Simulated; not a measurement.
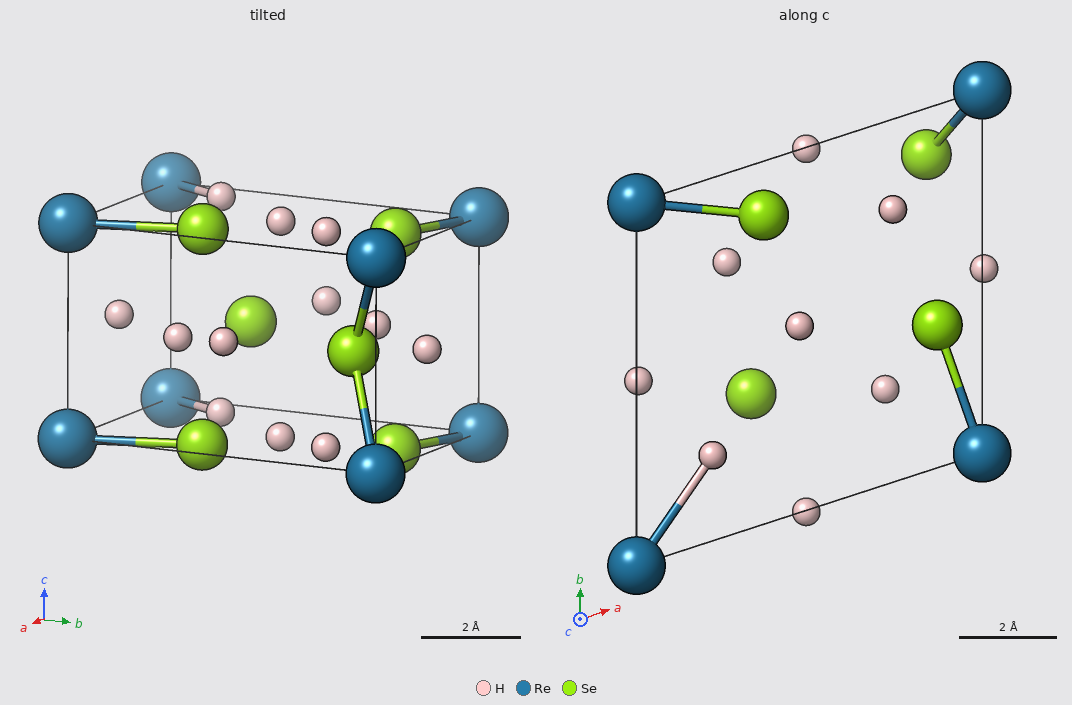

Ball-and-stick representation of a periodic structure, projected slightly off an axis and along the c axis. The edges of the simulation cell are marked.

ReH7Se4, a = 7.57 Å, b = 7.57 Å, c = 4.41 Å, α = 91.93°, β = 90.62°, γ = 71.99°.

Electronic-structure method: unnamed code, DFT, PAW plane waves, PBE. Parameters: plane-wave cutoff 420 eV, k-point mesh 3×3×4, Fermi-Dirac smearing of 0.018 eV, collinear spins. The state is ferromagnetic, in a cell of 12 atoms.

Predict the gap.

Answer. No gap: in this calculation bands cross the Fermi level.

Under what pressure is the structure?

Answer. The computed pressure is -13.5 GPa (stretched: it would shrink).

The picture shows a known structure type with a point defect put in, with the atoms shaken; the geometry isn't optimised. It was the input of a calculation with the program.

At this level of theory the cell isn't at rest (stretched, at -14 GPa and force components up to 1.8 eV/Å), so its distances can differ from those at equilibrium, the more so the softer the solid, and its magnetic state may change on relaxation.

Time and hardware: the run behind this (12 atoms in its input) needed 2.4 min of wall time on 2 threads (processor not recorded). The program was a development build.
